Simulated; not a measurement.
# C$_{8}$H$_{14}$HfO$_{3}$: what the fields show

```
atom    x (Å)    y (Å)    z (Å)
   C   1.8739   1.9900   1.0299
   C   0.3990   2.2983   0.8451
   C  -0.2893   1.4395  -0.1684
   C  -1.6911   1.2926  -0.3084
   C  -1.9506   0.4359  -1.4025
   C  -0.7123   0.0239  -1.9298
   C   0.3095   0.6383  -1.1656
  Hf  -0.8650  -0.9961   0.3733
   O  -2.5272  -1.9955   0.5243
   O  -0.4135  -0.3882   2.1989
   O   0.4407  -2.3450  -0.0727
   C   1.4858  -2.9786  -0.7198
   H   2.0144   0.9595   1.3640
   H   2.4362   2.1319   0.1034
   H   2.3119   2.6480   1.7830
   H   0.2778   3.3461   0.5450
   H  -0.1171   2.1859   1.8024
   H  -2.4340   1.7655   0.3194
   H  -2.9251   0.1290  -1.7530
   H  -0.5641  -0.6549  -2.7576
   H   1.3711   0.5069  -1.3177
   H  -3.4702  -2.0539   0.4126
   H  -0.3086  -0.8981   3.0002
   H   1.8212  -2.4068  -1.5954
   H   1.1826  -3.9749  -1.0628
   H   2.3439  -3.0993  -0.0479
```

Geometry: PBE0-D4/def2-TZVP; core potentials replace the inner electrons of Hf.

Level of theory: RKS PBE0-D4/def2-TZVPP.

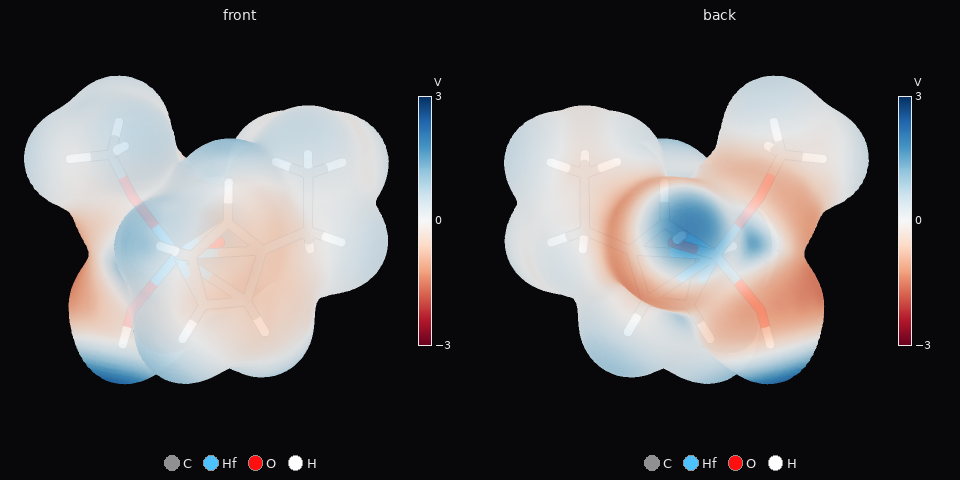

Figure 1. The electrostatic potential painted on the density surface at 0.002 e/bohr³, seen from the front and from behind; the colour scale runs from red (negative) to blue (positive).

Describe the electrostatic potential map.

The most negative region (about −1.4 V) lies over O9, the most positive (about +2.1 V) over H22. O9 is a likely acceptor of a hydrogen bond.

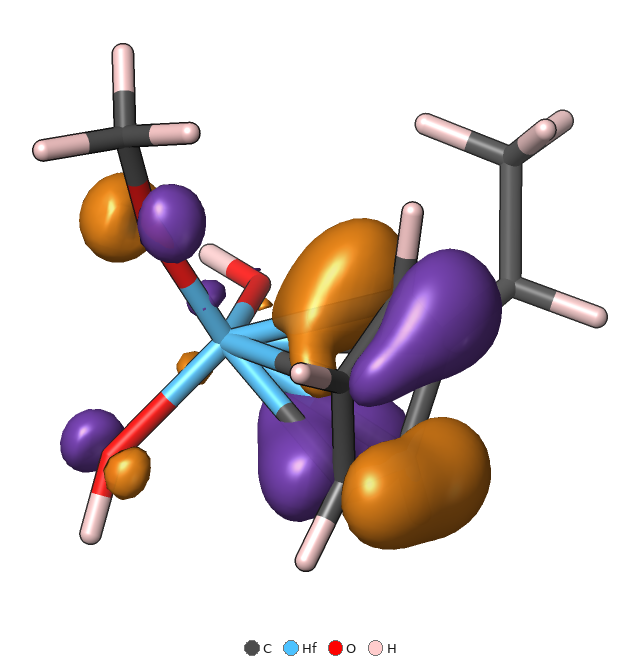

Figure 2. The HOMO−1 at ±0.15 Å⁻³ᐟ² (orange and purple are the two phases), seen at a tilt.

Describe this orbital and give its energy.

It lies mainly on C7 (about 25 %), C4 (about 20 %), C5 (about 15 %), Hf8 (about 10 %), O11 (about 10 %) and C6 (about 5 %). Its energy is −7.02 eV.

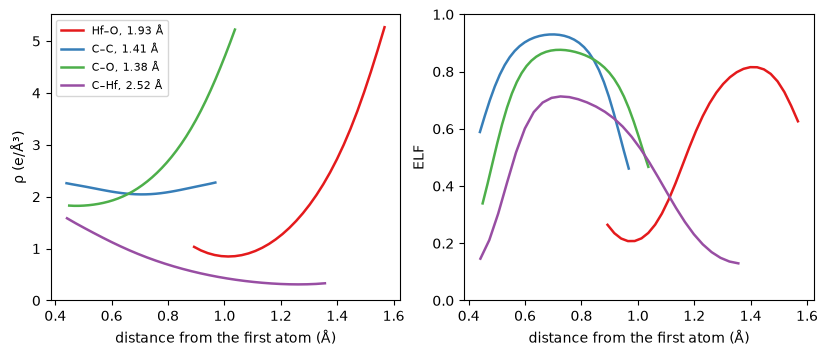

Figure 3. Electron density and ELF along straight lines between neighbouring atoms. The curves leave out the atomic cores.

Compare the contacts.

Hf–O (1.93 Å): ρ is about 0.88 e/Å³ halfway; the ELF peaks at about 0.80 in the valence shell of O, 0.5 Å from its nucleus, and drops to about 0.20 between the two atoms.
C–C (1.41 Å): the density is about 2 e/Å³ at the midpoint; the ELF peaks at about 0.95 between the atoms; a covalent bond.
C–O (1.38 Å): the density is about 2.2 e/Å³ at the midpoint, with its minimum of 1.8 e/Å³ about 0.5 Å from C; the ELF peaks at about 0.90 between the atoms; a polar covalent bond.
C–Hf (2.52 Å): ρ at the midpoint is about 0.31 e/Å³; the ELF peaks at about 0.70 in the valence shell of C, 0.7 Å from its nucleus, and is about 0.15 at the midpoint.

The PBE0-D4/def2-TZVPP single point behind this (26 atoms in its input) took 3 s (wall time) on one NVIDIA H100 GPU, with 11 threads of AMD EPYC 7R13. Command: `dft run in.yaml --threads 11 --pin off --events-out ev --progress --plain --max-ram 110592MiB --backend cuda --devices 0, --max-vram 75GiB`. The host was shared with other jobs. The program was a development build.
